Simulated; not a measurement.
**Simulated STM of Co monolayer on Ir(100), started antiferromagnetic**

Aim: Tersoff-Hamann images and vacuum spectra of Co monolayer on Ir(100), started antiferromagnetic.

Method: plane-wave DFT, PBE, built-in PAW, in the first sound run; inputs show where later runs differ.

In doubt: warnings of the run leave room for a lower electronic state, so energies may not be the lowest and differences between runs may mislead.

## (1) Set-up

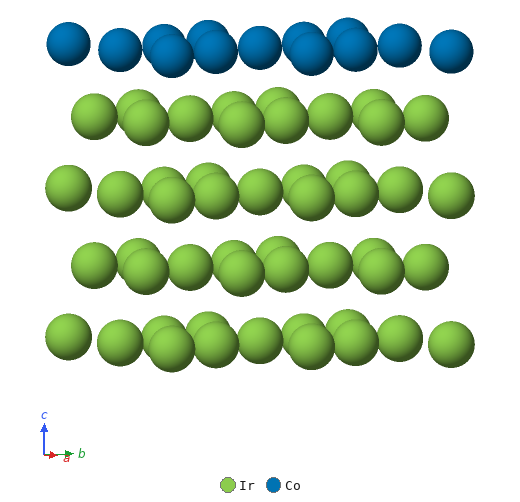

The starting structure, seen from the side, with the c axis up (iridium green, cobalt blue). 2×2×1 cells are drawn. Some periodic images of atoms are drawn too.

The cell holds 10 atoms: 8 Ir and 2 Co. Cell: a = 3.840 Å, b = 3.840 Å, c = 24.557 Å, α = 90.0°, β = 90.0°, γ = 90.0°. Vacuum lies along c.

## (2) Relaxing the slab

The structure is relaxed first, because levels and dipoles at a surface follow the positions of the outer atoms.

input.yaml

```yaml
crystal:
  lattice:
    - [3.84, 0.0, 0.0]
    - [0.0, 3.84, 0.0]
    - [0.0, 0.0, 24.5574468085]
  atoms:
    - { symbol: Ir, position: [0.0, 0.0, 0.3461271877] }
    - { symbol: Ir, position: [0.5, 0.5, 0.3461271877] }
    - { symbol: Ir, position: [0.0, 0.5, 0.4243112112] }
    - { symbol: Ir, position: [0.5, 0.0, 0.4243112112] }
    - { symbol: Ir, position: [0.0, 0.0, 0.5024952348] }
    - { symbol: Ir, position: [0.5, 0.5, 0.5024952348] }
    - { symbol: Ir, position: [0.0, 0.5, 0.5806792584] }
    - { symbol: Ir, position: [0.5, 0.0, 0.5806792584] }
    - { symbol: Co, position: [0.0, 0.0, 0.6538728123], spin: 3.0 }
    - { symbol: Co, position: [0.5, 0.5, 0.6538728123], spin: -3.0 }
magnetization:
  spin_polarized: true
kpoints:
  mp_grid: { grid: [7, 7, 1] }
hamiltonian:
  xc: pbe
scf:
  occupations: { method: fermi_dirac, width: 0.1 }
  convergence: { dr2_threshold: 1.0e-08 }
efield:
  axis: 3
  dipole_correction: true
  ramp_position: 0.97
  ramp_width: 0.06
relax:
  f_tol: 0.015
  max_steps: 90
  constraints: [{ sites: [0, 1, 2, 3] }]
output:
  write_potential: true
  write_density: true
  volumetric_format: npy
```

On the command line:

```sh
$ dft run input.yaml --threads 4 --pin off --max-ram 6144MiB --backend cpu --events-out ev --progress --plain --runs-dir out
```

Numbers of over 12 decimals in the logs are rounded to 6 here.

Log:

```text
Engine: dft, x86_64-unknown-linux-gnu
Pseudopotentials: kind: paw
Pseudopotential: Ir, paw, valence charge 17, recommended cutoff 420 eV (normal), Ir.paw
Pseudopotential: Co, paw, valence charge 17, recommended cutoff 420 eV (normal), Co.paw
Functional definition: PBE
  parameter kappa = 0.804
  parameter beta = 0.066725
  exchange = pbe_x(kappa = kappa, mu = beta*pi^2/3)
  correlation = pbe_c(beta = beta)
Crystal: 10 atoms, lattice volume = 362.114 Å³
Basis set: ecut = 420 eV, 7099 PW (Γ), exchange–correlation on 54×54×360 points (8 copies of the dense FFT grid, shifted against one another)
Bands: 106, of which v1, the nominal top of the filled ones, is band 85 counted from 1 (84 counted from 0)
Symmetry: 8 space group operations
k-points: 10 of 49
Non-local potential: Ir, projectors of the file, l = 0: 3, l = 1: 2, l = 2: 2, l = 3: 1
Non-local potential: Co, projectors of the file, l = 0: 3, l = 1: 2, l = 2: 3, l = 3: 1
PAW form: soft (Blöchl's): semilocal exchange-correlation on the pseudo side does not see the compensation charge
PAW one-centre angular grid: Ir, 590 points (default); XC on 64 Gauss nodes
PAW one-centre angular grid: Co, 590 points (default); XC on 64 Gauss nodes
Initial density: superposition of atomic densities (neutral atoms: chi_scale 0, normalization atom)
Starting moments: Σ|m| = 6 μB on 2 of 10 sites
Initial wavefunctions: pseudopotential atomic-orbital guess
Functional: x = pbe(κ = 0.804, μ = 0.219515), c = pbe(β = 0.066725)
SCF iter   1: F=—  HF=-105729.460542 eV  |F-HF|=—  |Δ(HF+E_count)|=         —  Δρ=1.82e-2 (↑1.82e-2 ↓1.82e-2)  dr2=1.21e1  dr2_m=2.19e-1  M=-0.000 μB ∫|m|=5.613 μB  β_m=0.30  ethr=3.10e-3  p=-0.000 e·Å  D=-1.19e-6 V/Å  ΔV_dip=0.00 eV  dr2_dipole=2.40e0  V_vac-E_F(+/−)=6.59/6.59 eV  ⟨swp⟩=7.5  Hψ=9290  notcnv=0  defer=30
Mixer restart at iter 1: flushing history
efield: sawtooth ramp at fractional position 0.9700 (set: `efield.ramp_position`, or a place that a band, a saddle search or an elastic batch's reference lends), width 0.0600; the density the first Hamiltonian is built on has a dipole p = -0.000 e·Å; the dipole correction subtracts the counter field D = -1.19e-6 V/Å, which shifts the + side's vacuum level by +0.00 eV against the − side's; the planar-averaged density in the ramp window peaks in size at 6.5e-6 e/Å³
preconditioner: auto → LDOS  [metal: Δε(μ)=0.010 eV  Ē_g=6.915 eV  σ=0.100 eV  W_gap=0.03  n_scr=90 (ndim 8)  ℏωp=18.5 eV  f_vac=0.551  D(μ)=15.22/eV (n_scr^D=132)]
spin=Collinear: LDOS preconditioning applied to the charge; magnetization (m = ρ↑ − ρ↓) channel mixes plain (no charge-response kernel on spin).
SCF iter   2: F=—  HF=-105728.706745 eV  |F-HF|=—  |Δ(HF+E_count)|=   7.54e-1  Δρ=1.40e-2 (↑1.40e-2 ↓1.40e-2)  dr2=4.49e0  dr2_m=2.91e-1  M=-0.000 μB ∫|m|=5.451 μB  β_m=0.45  ethr=3.10e-3  p=0.027 e·Å  D=1.36e-2 V/Å  ΔV_dip=-0.33 eV  dr2_dipole=1.13e0  V_vac-E_F(+/−)=5.88/6.21 eV  ⟨swp⟩=3.0  Hψ=3480  notcnv=0  defer=78
density mixer auto → msr1: a metal under ldos (density of states about μ 2.61 of a free-electron gas's, 90 screened modes)
SCF iter   3: F=—  HF=-105728.839941 eV  |F-HF|=—  |Δ(HF+E_count)|=   1.33e-1  Δρ=1.12e-2 (↑1.12e-2 ↓1.12e-2)  dr2=2.05e-1  dr2_m=3.88e-1  M=-0.000 μB ∫|m|=5.011 μB  β_m=0.73  ethr=2.64e-3  p=0.075 e·Å  D=3.74e-2 V/Å  ΔV_dip=-0.92 eV  dr2_dipole=4.81e-2  V_vac-E_F(+/−)=4.89/5.81 eV  ⟨swp⟩=2.1  Hψ=2467  notcnv=0  defer=78
SCF iter   4: F=—  HF=-105729.342007 eV  |F-HF|=—  |Δ(HF+E_count)|=         —  Δρ=1.66e-2 (↑1.66e-2 ↓1.66e-2)  dr2=8.16e-1  dr2_m=8.72e-1  M=-0.000 μB ∫|m|=4.061 μB  β_m=0.73  ethr=1.21e-4  p=0.084 e·Å  D=4.21e-2 V/Å  ΔV_dip=-1.03 eV  dr2_dipole=2.53e-1  V_vac-E_F(+/−)=4.56/5.59 eV  ⟨swp⟩=3.4  Hψ=4664  notcnv=0  defer=70
SCF iter   5: F=—  HF=-105729.313059 eV  |F-HF|=—  |Δ(HF+E_count)|=   2.89e-2  Δρ=5.47e-3 (↑5.47e-3 ↓5.46e-3)  dr2=3.05e-2  dr2_m=9.45e-2  M=-0.000 μB ∫|m|=4.086 μB  β_m=0.86  ethr=1.21e-4  p=0.076 e·Å  D=3.80e-2 V/Å  ΔV_dip=-0.93 eV  dr2_dipole=7.60e-3  V_vac-E_F(+/−)=4.69/5.62 eV  ⟨swp⟩=2.0  Hψ=3320  notcnv=0  defer=70
SCF iter   6: F=—  HF=-105729.344755 eV  |F-HF|=—  |Δ(HF+E_count)|=   3.17e-2  Δρ=2.14e-3 (↑2.13e-3 ↓2.14e-3)  dr2=1.06e-1  dr2_m=9.08e-3  M=-0.000 μB ∫|m|=3.875 μB  β_m=0.73  ethr=1.79e-5  p=0.083 e·Å  D=4.15e-2 V/Å  ΔV_dip=-1.02 eV  dr2_dipole=1.07e-2  V_vac-E_F(+/−)=4.50/5.52 eV  ⟨swp⟩=2.7  Hψ=4655  notcnv=0  defer=72
SCF iter   7: F=—  HF=-105729.327492 eV  |F-HF|=—  |Δ(HF+E_count)|=   1.73e-2  Δρ=5.21e-4 (↑5.21e-4 ↓5.20e-4)  dr2=3.41e-3  dr2_m=1.81e-4  M=0.000 μB ∫|m|=3.877 μB  β_m=0.65  ethr=1.79e-5  p=0.087 e·Å  D=4.36e-2 V/Å  ΔV_dip=-1.07 eV  dr2_dipole=1.48e-4  V_vac-E_F(+/−)=4.48/5.55 eV  ⟨swp⟩=3.1  Hψ=4344  notcnv=0  defer=72
SCF iter   8: F=—  HF=-105729.326976 eV  |F-HF|=—  |Δ(HF+E_count)|=   5.16e-4  Δρ=2.27e-4 (↑2.27e-4 ↓2.27e-4)  dr2=4.26e-4  dr2_m=8.32e-5  M=0.000 μB ∫|m|=3.867 μB  β_m=0.69  ethr=2.01e-6  p=0.089 e·Å  D=4.42e-2 V/Å  ΔV_dip=-1.09 eV  dr2_dipole=8.57e-5  V_vac-E_F(+/−)=4.47/5.55 eV  ⟨swp⟩=2.6  Hψ=3573  notcnv=0  defer=72
SCF iter   9: F=—  HF=-105729.327199 eV  |F-HF|=—  |Δ(HF+E_count)|=   2.22e-4  Δρ=1.67e-4 (↑1.67e-4 ↓1.66e-4)  dr2=9.34e-5  dr2_m=4.85e-5  M=0.000 μB ∫|m|=3.866 μB  β_m=0.84  ethr=2.51e-7  p=0.089 e·Å  D=4.44e-2 V/Å  ΔV_dip=-1.09 eV  dr2_dipole=2.41e-7  V_vac-E_F(+/−)=4.46/5.55 eV  ⟨swp⟩=2.2  Hψ=3945  notcnv=0  defer=72
SCF iter  10: F=—  HF=-105729.327397 eV  |F-HF|=—  |Δ(HF+E_count)|=   1.98e-4  Δρ=1.37e-4 (↑1.36e-4 ↓1.37e-4)  dr2=1.36e-4  dr2_m=3.45e-5  M=-0.000 μB ∫|m|=3.859 μB  β_m=0.92  ethr=5.50e-8  p=0.090 e·Å  D=4.49e-2 V/Å  ΔV_dip=-1.10 eV  dr2_dipole=3.12e-5  V_vac-E_F(+/−)=4.45/5.55 eV  ⟨swp⟩=3.0  Hψ=4840  notcnv=0  defer=72
SCF iter  11: F=—  HF=-105729.327496 eV  |F-HF|=—  |Δ(HF+E_count)|=   9.88e-5  Δρ=9.84e-5 (↑9.84e-5 ↓9.73e-5)  dr2=1.03e-4  dr2_m=1.28e-5  M=0.000 μB ∫|m|=3.854 μB  β_m=0.90  ethr=5.50e-8  p=0.090 e·Å  D=4.49e-2 V/Å  ΔV_dip=-1.10 eV  dr2_dipole=1.97e-5  V_vac-E_F(+/−)=4.45/5.55 eV  ⟨swp⟩=2.6  Hψ=4049  notcnv=0  defer=72
SCF iter  12: F=—  HF=-105729.327541 eV  |F-HF|=—  |Δ(HF+E_count)|=   4.51e-5  Δρ=5.46e-5 (↑5.45e-5 ↓5.46e-5)  dr2=7.53e-5  dr2_m=5.98e-6  M=0.000 μB ∫|m|=3.850 μB  β_m=0.84  ethr=5.50e-8  p=0.089 e·Å  D=4.47e-2 V/Å  ΔV_dip=-1.10 eV  dr2_dipole=3.69e-5  V_vac-E_F(+/−)=4.45/5.55 eV  ⟨swp⟩=2.8  Hψ=4128  notcnv=0  defer=72
[...]
SCF iter   3: F=—  HF=-105729.548403 eV  |F-HF|=—  |Δ(HF+E_count)|=   9.23e-7  Δρ=2.65e-5 (↑2.65e-5 ↓2.65e-5)  dr2=4.10e-6  dr2_m=1.26e-6  M=-0.000 μB ∫|m|=3.313 μB  β_m=0.70  ethr=1.04e-8  p=0.080 e·Å  D=4.00e-2 V/Å  ΔV_dip=-0.98 eV  dr2_dipole=2.42e-7  V_vac-E_F(+/−)=4.56/5.55 eV  ⟨swp⟩=2.2  Hψ=2614  notcnv=0  defer=70
SCF iter   4: F=—  HF=-105729.548404 eV  |F-HF|=—  |Δ(HF+E_count)|=   9.82e-7  Δρ=1.05e-5 (↑1.05e-5 ↓1.05e-5)  dr2=3.33e-7  dr2_m=2.96e-7  M=-0.000 μB ∫|m|=3.312 μB  β_m=0.81  ethr=2.41e-9  p=0.080 e·Å  D=4.00e-2 V/Å  ΔV_dip=-0.98 eV  dr2_dipole=1.92e-9  V_vac-E_F(+/−)=4.56/5.55 eV  ⟨swp⟩=2.2  Hψ=3127  notcnv=0  defer=70
SCF iter   5: F=—  HF=-105729.548404 eV  |F-HF|=—  |Δ(HF+E_count)|=   2.89e-7  Δρ=7.85e-6 (↑7.84e-6 ↓7.85e-6)  dr2=6.11e-7  dr2_m=1.33e-7  M=-0.000 μB ∫|m|=3.312 μB  β_m=0.81  ethr=1.96e-10  p=0.080 e·Å  D=4.00e-2 V/Å  ΔV_dip=-0.98 eV  dr2_dipole=2.17e-7  V_vac-E_F(+/−)=4.56/5.55 eV  ⟨swp⟩=3.0  Hψ=4751  notcnv=0  defer=70
SCF iter   6: F=—  HF=-105729.548404 eV  |F-HF|=—  |Δ(HF+E_count)|=   1.02e-8  Δρ=2.98e-6 (↑2.98e-6 ↓2.98e-6)  dr2=4.21e-8  dr2_m=1.94e-8  M=-0.000 μB ∫|m|=3.312 μB  β_m=0.91  ethr=1.96e-10  p=0.080 e·Å  D=3.99e-2 V/Å  ΔV_dip=-0.98 eV  dr2_dipole=9.23e-9  V_vac-E_F(+/−)=4.57/5.55 eV  ⟨swp⟩=2.1  Hψ=3102  notcnv=0  defer=70
SCF iter   7: F=—  HF=-105729.548404 eV  |F-HF|=—  |Δ(HF+E_count)|=   4.30e-8  Δρ=2.28e-6 (↑2.27e-6 ↓2.28e-6)  dr2=4.46e-8  dr2_m=7.44e-9  M=-0.000 μB ∫|m|=3.312 μB  β_m=0.79  ethr=2.48e-11  p=0.080 e·Å  D=3.99e-2 V/Å  ΔV_dip=-0.98 eV  dr2_dipole=3.55e-9  V_vac-E_F(+/−)=4.57/5.55 eV  ⟨swp⟩=3.0  Hψ=4188  notcnv=0  defer=70
SCF iter   8: F=—  HF=-105729.548404 eV  |F-HF|=—  |Δ(HF+E_count)|=   1.86e-9  Δρ=8.65e-7 (↑8.65e-7 ↓8.65e-7)  dr2=4.56e-9  dr2_m=1.73e-9  M=-0.000 μB ∫|m|=3.311 μB  β_m=0.80  ethr=2.48e-11  p=0.080 e·Å  D=3.99e-2 V/Å  ΔV_dip=-0.98 eV  dr2_dipole=5.29e-11  V_vac-E_F(+/−)=4.57/5.55 eV  ⟨swp⟩=2.8  Hψ=4056  notcnv=0  defer=70
SCF iter   9: F=-105729.548404 eV  HF=-105729.548404 eV  |F-HF|=1.79e-9  |Δ(HF+E_count)|=   5.31e-9  Δρ=5.17e-7 (↑4.56e-7 ↓5.17e-7)  dr2=1.92e-9  dr2_m=5.99e-10  M=0.000 μB ∫|m|=3.311 μB  ethr=2.68e-12  p=0.080 e·Å  D=3.99e-2 V/Å  ΔV_dip=-0.98 eV  dr2_dipole=3.06e-10  V_vac-E_F(+/−)=4.57/5.55 eV  ⟨swp⟩=6.3  Hψ=14644  notcnv=0
SCF 5 converged in 9 iterations: F = -105729.548404 eV  dr2 = 1.92e-9
  greatest PAW one-centre occupation: 1.002 electrons in one spin orbital (limit 2), on the Co atom at site 8 (counted from 0), in its partial waves of l = 1
relax step   5: F+E_penalty+E_count = -105729.54840433 eV  Δ(F+E_penalty+E_count) = -1.484e-4 eV  max|allowed force component| = 2.821e-3 eV/Å  Δτ_max = 0.0020 Å  (9 SCF iters, accepted)
NSCF: frozen V_eff on 10 k-points
the band table was solved once a step of the walk had ended and its energy, with any forces and stress, was formed, with the checks that follow a solve (11079 applications of the Hamiltonian). They found nothing against the state; the energy, forces and stress were not computed again (output.eigenvalues in the input reference)
WARN: The output density's exchange-correlation potential varies sharply where the density is thin. Do not read a vacuum level from v_tot or v_xc, or from such a field of the output density. On a cell that repeats whose density bears no net charge and no dipole along the vacuum's axis use v_es (v_loc + v_h of the components); under efield.dipole_correction with no amplitude use v_es + v_field, which holds any externa [...]
WARN: an SCF from ferromagnetic starting moments (0.00, 0.00, 0.00, 0.00, 0.00, 0.00, 0.00, 0.00, -3.00, -3.00 Bohr magnetons, atom by atom) was not made, by what the run has read of turns of its moments that order reads lower: the deck asks for what bars it, or types moments that do (magnetization.spin_polarized, in the input reference, names some of the keys), or the run goes by scf.lower_state_search: light, the default, which as a rule tries one only behind a close that has lost an order of both signs, or on which an open d or half-filled 4f shell of a PAW file has lost a moment that was set nearer to Hund's than to what is left; [rest of the remark cut]
SCF converged after 9 iterations
Magnetization: 0.0000 μB (85.0000 up, 85.0000 down)
Absolute magnetization: 3.3170 μB (∫|ρ↑−ρ↓|, with the PAW one-centre terms)
Spin contamination: 1.0831 ħ² per cell (⟨S²⟩ above its minimum at these occupations)
Per-site moments (μB) at R_I (Å): [(0.020756, 1.120057), (-0.020756, 1.120057), (2.857957403540036e-8, 1.120057), (2.857957430150051e-8, 1.120057), (-0.060841, 1.120057), (0.060841, 1.120057), (-7.83171382419563e-8, 1.037157), (-7.831713834661243e-8, 1.037157), (1.402937, 1.037157), (-1.402937, 1.037157)]
Free energy (F): -105729.548404 eV
Harris-Foulkes:  -105729.548404 eV  (|F-HF|=1.79e-9)
Internal energy: -105729.042575 eV  (E = F + TS)
E sigma→0 (E₀):  -105729.295490 eV
Entropy (-TS):   -0.505829 eV (-50.583 meV/atom)
Fermi energy:    6.030982 eV
Dipole field:    D = 0.039950 V/Å  (p = 0.079947 e·Å, saw-weighted, corrected)
Work function:   Φ+ = 4.5652 eV   Φ− = 5.5463 eV
Levels:          The Fermi level and band energies are counted from a zero that moves with the ramp; work functions are not
--- Per-component energies (eV) ---
  E_band       = -4213.446714
  E_kinetic    = 5874.979709
  E_local      = -294104.900558  (includes V_loc(G=0)·N_el)
  E_nonlocal   = 1501.724549
  E_hartree    = 144076.936428
  E_xc         = -2451.539232
  E_vxc        = -2797.118592  (∫ρ·V_xc dr)
  E_paw        = -76822.914574  (= ΣΔE_a)
  E_vpaw       = -2841.719877  (= ΣTr[D̂ρ^β])
  E_aug_tail   = 0.000623  (compensation charges beyond the density's cutoff)
  E_efield     = 0.001597  (sawtooth field / dipole correction)
  E_vefield    = -0.280142  (∫n·V_field dr)
  E_ewald      = 116196.668882
  E_smearing   = -0.505829  (= −TS)
  E_closure    = 0.000000  (closes the sum)
  Σ components = -105729.548404   (vs F -105729.548404, Δ=0.00e0)
--- Forces (eV/Å), atoms counted from 1 ---
  atom   1  Ir     0.00000000     0.00000000     0.68103957
  atom   2  Ir     0.00000000     0.00000000     0.68103934
  atom   3  Ir    -0.00000000     0.00000000    -0.67933154
  atom   4  Ir    -0.00000000     0.00000000    -0.67933154
  atom   5  Ir    -0.00000000     0.00000000    -0.00282113
  atom   6  Ir    -0.00000000    -0.00000000    -0.00282110
  atom   7  Ir     0.00000000    -0.00000000     0.00146740
  atom   8  Ir     0.00000000    -0.00000000     0.00146740
  atom   9  Co    -0.00000000    -0.00000000    -0.00036067
  atom  10  Co    -0.00000000     0.00000000    -0.00035890
  max |Σ_I F_I| component: 1.12e-5 eV/Å
--- Band table (eV; the first three rows and the last of 20) ---
  k-point 0 ↑: bands = [... 81 lower, 6.1950, 6.3962, 6.3962, 6.5279, 6.5556, 6.7390, 6.7932, 7.0177, ... 17 higher]
  k-point 1 ↑: bands = [... 81 lower, 6.0528, 6.1556, 6.3006, 6.3151, 6.4579, 6.4709, 6.6184, 6.6837, ... 17 higher]
  k-point 2 ↑: bands = [... 81 lower, 5.6909, 5.8212, 5.9059, 5.9216, 6.0272, 6.0717, 6.1029, 6.1918, ... 17 higher]
  k-point 9 ↓: bands = [... 81 lower, 5.5554, 5.9070, 6.0901, 6.1742, 6.2321, 6.3576, 6.4578, 6.6003, ... 17 higher]
--- Relaxed structure (5 steps of the walk, 5 accepted, 0 SCFs on fresh bases) ---
  F+E_penalty+E_count = -105729.54840433 eV   max|allowed force component| = 2.821e-3 eV/Å
  atoms:
    - { symbol: Ir, position: [0.0, 0.0, 0.346127] }
    - { symbol: Ir, position: [0.5, 0.5, 0.346127] }
    - { symbol: Ir, position: [0.0, 0.5, 0.424311] }
    - { symbol: Ir, position: [0.5, 0.0, 0.424311] }
    - { symbol: Ir, position: [1.20035983236565e-18, 0, 0.503461] }
    - { symbol: Ir, position: [0.5, 0.5, 0.503461] }
    - { symbol: Ir, position: [4.429571155309952e-18, 0.5, 0.584244] }
    - { symbol: Ir, position: [0.5, 0.0, 0.584244] }
    - { symbol: Co, position: [-4.376835236904883e-18, 0, 0.650350] }
    - { symbol: Co, position: [0.5, 0.5, 0.650350] }
```

The job ended after 86 s (4 threads of Intel Xeon Platinum 8488C (Sapphire Rapids), shared host; peak memory 1.4 GiB; 5.3 min of CPU time).

The steps of the relaxation:

```csv
step,energy less that of the first step (eV),largest force component (eV/Å)
1,0.0000,1.3577
2,-0.1702,0.2919
3,-0.2164,0.1499
4,-0.2207,0.0408
5,-0.2209,0.0028
```

The run keeps the 8 symmetry operations that it works with, so distortions that break them were not tested.

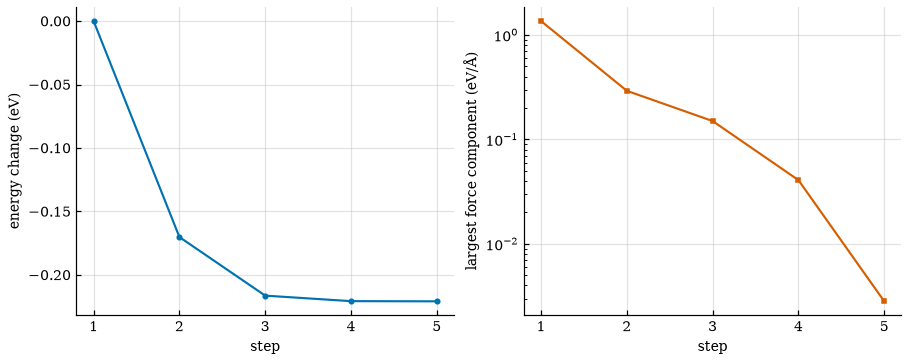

Energy and largest force along the relaxation.

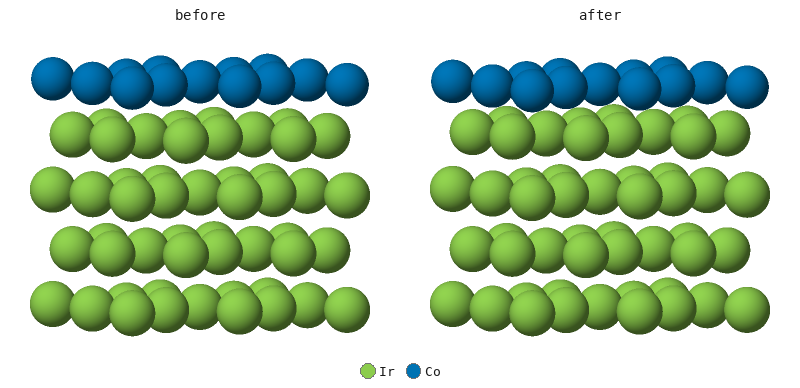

Before and after, at one scale.

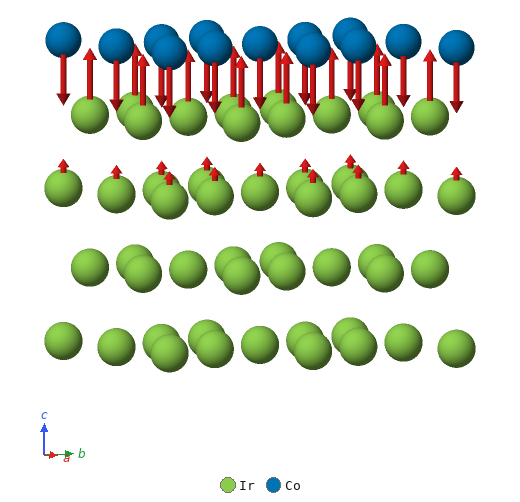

Displacements in the relaxation, exaggerated; the longest in the cell stands for 0.09 Å. 2×2×1 cells are drawn. Some periodic images of atoms are drawn too.

The atoms that moved most (Å):

```csv
atom,dx,dy,dz,length
Ir7,0.000,0.000,0.088,0.088
Ir8,0.000,0.000,0.088,0.088
Co9,0.000,0.000,-0.087,0.087
Co10,0.000,0.000,-0.087,0.087
Ir6,0.000,0.000,0.024,0.024
Ir5,0.000,0.000,0.024,0.024
```

This step gave:

| Item | Value |
| --- | --- |
| energy at zero smearing | -105729.2955 eV |
| work function, upper face | 4.565 eV |
| work function, lower face | 5.546 eV |
| dipole along the normal | 0.07995 e·Å |
| step between the vacuum levels | -0.9811 eV |

Site moment by atom:

```csv
atom,site moment (μB)
Ir1,0.02
Ir2,-0.02
Ir3,0.00
Ir4,0.00
Ir5,-0.06
Ir6,0.06
Ir7,0.00
Ir8,0.00
Co9,1.40
Co10,-1.40
```

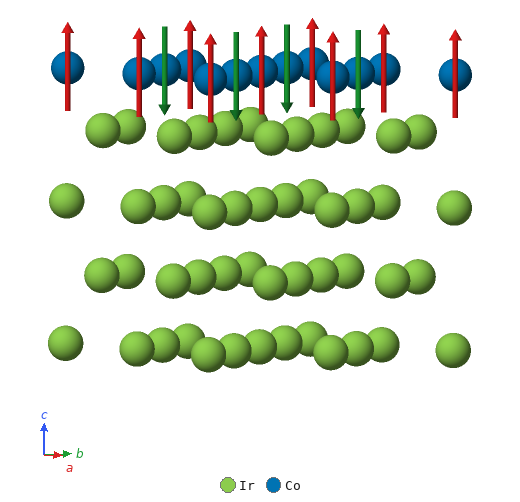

Site moment as arrows, the longest 1.40 μB. Up and down stand for the sign. Arrows give size and sign along the axis of quantisation, drawn up and down the page. The two directions have two colours. 2×2×1 cells are drawn. Some periodic images of atoms are drawn too.

The relaxation took 5 steps and lowered the energy by 0.22 eV; the largest force on the free atoms ends at 0.0028 eV/Å.

The work function of the upper face is 4.57 eV.

(Part 1 of 3 ends here.)

[Logs are printed without paths, hosts, clocks, repeated set-up lines and the standing remarks that a program may print on its own settings, such as how far it seeks lower states.]

[Hosts, paths, dates, database ids (printed as entryN), source tags and the programs' standing remarks are cut or masked in the printed files.]
